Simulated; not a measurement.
# puckered GeSe bilayer: electron bands

Puckered GeSe bilayer, a = 4.316 Å and b = 3.930 Å in the plane. The bands below were taken from a PBE calculation by the program (a plane-wave cutoff of 420 eV and 10 × 12 × 1 k-points). Zero is the top of the valence band.

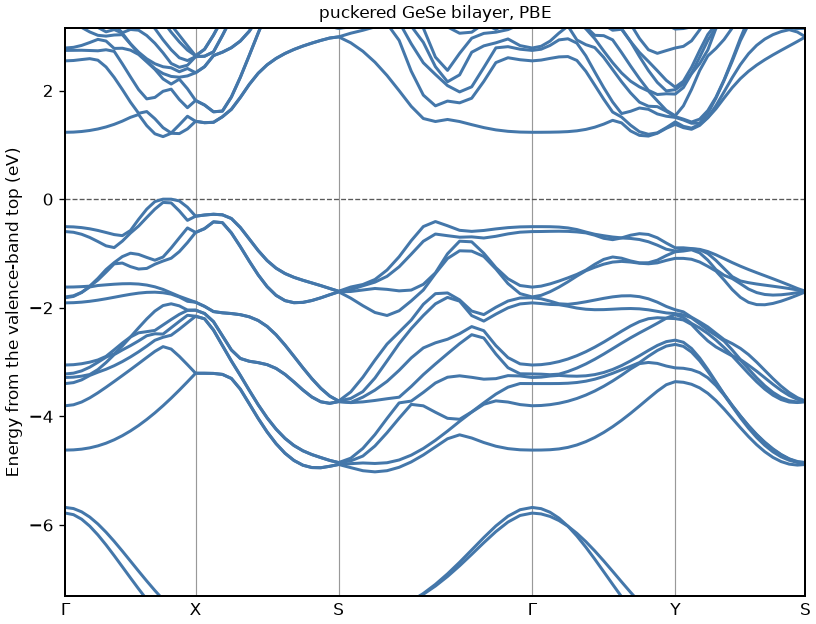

**Where on the path is the highest filled state?** Between X and Γ (about 25 % of the way from X).

**Where does the lowest empty state lie?** Between X and Γ (about 25 % of the way from X). Another minimum, between Y and Γ (about 19 % of the way from Y), lies only 10 meV higher.

**Is the gap on this path direct, and how large is it?** Direct, 1.15 eV.

Gaps from PBE tend to fall short of measured ones, often by a third or more. The run leaves out spin–orbit coupling, which splits some of these bands by up to a few tenths of an eV.

The run (SCF, bands and DOS, PBE-D3(BJ), GeSe, 8 atoms, k-mesh 10×12×1, cutoff 420 eV) took 1.7 min on 4 threads of Arm Neoverse V1, shared host.
